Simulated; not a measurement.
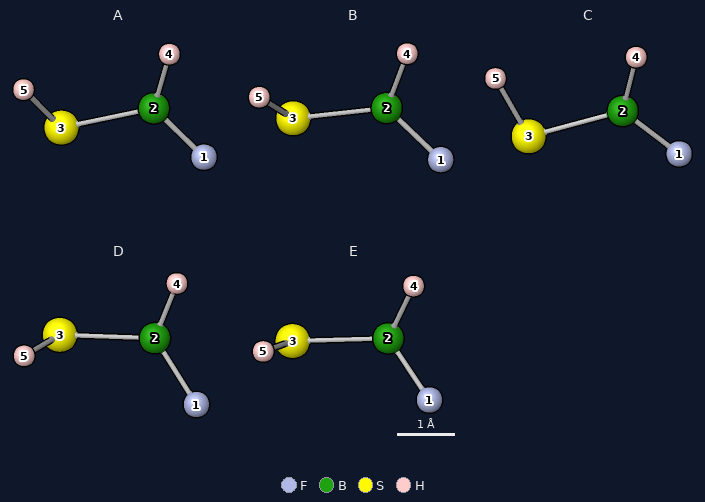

5 geometries from one relaxation of BH$_{2}$SF (coarse preliminary run), in shuffled order. A ball-and-stick model, seen at a tilt.

The start comes from a force field.

All numbers below come from RKS PBE-D4/def2-SVP. Settings: force threshold 0.03 eV/Å; at most 200 steps.

> Order the frames from highest to lowest energy.

D, E, B, A, C. They are steps 0, 2, 4, 5, 9, at +75.8 kJ/mol, +58.2 kJ/mol, +37.1 kJ/mol, +17.5 kJ/mol relative to the last. Over 9 geometry steps the energy falls by 75.8 kJ/mol. The largest force component goes from 2.9 to 0.018 eV/Å. The atom that moves furthest after the best rigid fit is H5 (0.77 Å). By element the largest moves are H 0.77 Å, S 0.73 Å, F 0.47 Å, B 0.16 Å. Among the contacts that change: F1–B2 1.397 → 1.333 Å, B2–H4 1.156 → 1.215 Å, B2–S3 1.858 → 1.807 Å, S3–H5 1.389 → 1.361 Å. Bond angles that change, for instance: S3–B2–H4 117.0° → 122.8°, F1–B2–H4 123.9° → 119.3°. Among other motions, groups turn about B2–S3 by about 90°.

A run of the calculation behind this (5 atoms in its input) took 4.2 s of wall time on 2 threads (processor not recorded). The program was a development build.
